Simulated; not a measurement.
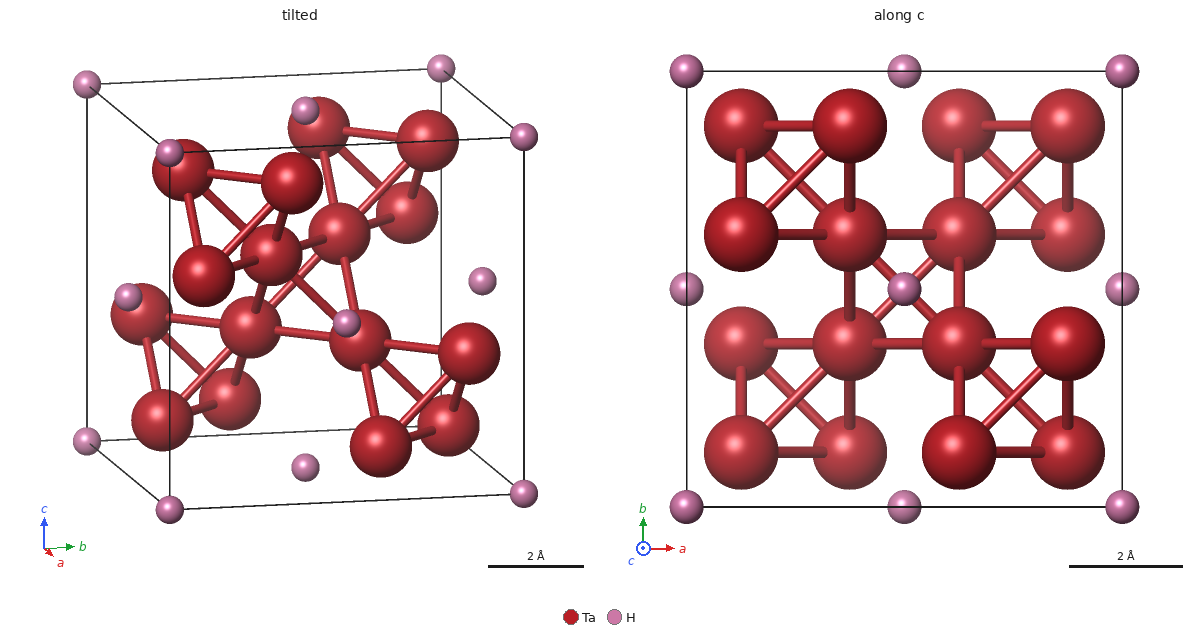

This ball-and-stick model is shown slightly off an axis and along the c axis. The conventional unit cell is drawn as a box. Cell: a = 7.71 Å, b = 7.71 Å, c = 7.71 Å, α = 90.00°, β = 90.00°, γ = 90.00°.

The initial geometry was a random cell made by a generator, so it need not be a real form of the compound. Earlier steps of the study, as a rule a relaxation of our own, may have changed the cell and positions, so they can lie some per cent off the listed ones. It was run through an electronic-structure code as a DFT input.

Question: Notes on the structure:

Answer: The stoichiometry is Ta4H. The atoms follow space group F-43m (No. 216); the Bravais lattice is face-centred cubic. In the cell are 16 Ta, 4 H, which makes 4 formula units. The neighbours of Ta are six Ta at about 2.7 Å. The bonds build a three-dimensional framework; H atoms get no bond from the drawing's distance rule.

All computed values are from DFT PBE, scalar-relativistic, plane waves, PAW. Settings: a basis cut at 420 eV, k-points about 0.18 Å⁻¹ apart, Gaussian smearing of 0.1 eV, no spin polarisation.

Question: What is the electronic character?

Answer: A metal: bands cross the Fermi level.

Question: What charge does Bader's analysis assign to each element?

Answer: Ta +0.04 e; H -0.16 e.

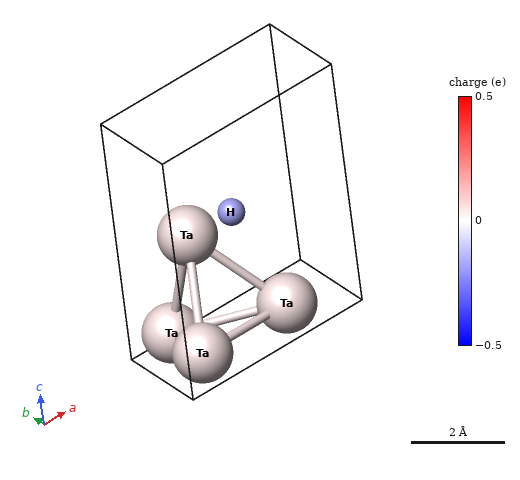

The atoms coloured by those charges. The run's cell of 5 atoms is drawn, so axes and origin can differ from the first picture.

Question: Are forces and stress small enough to call this relaxed?

Answer: Yes. All forces vanish to within 0.01 eV/Å. The pressure is 0.0 GPa, close to zero.

The PBE single point behind this (5 atoms in its input) took 89 s on one thread of Arm Neoverse V1, with a peak memory of 0.47 GiB. The command was `dft run input.yaml --threads 1 --pin off --max-ram 2560MiB --backend cpu --events-out ev --progress --plain --runs-dir out`. The host was shared with other jobs. The program was a development build.
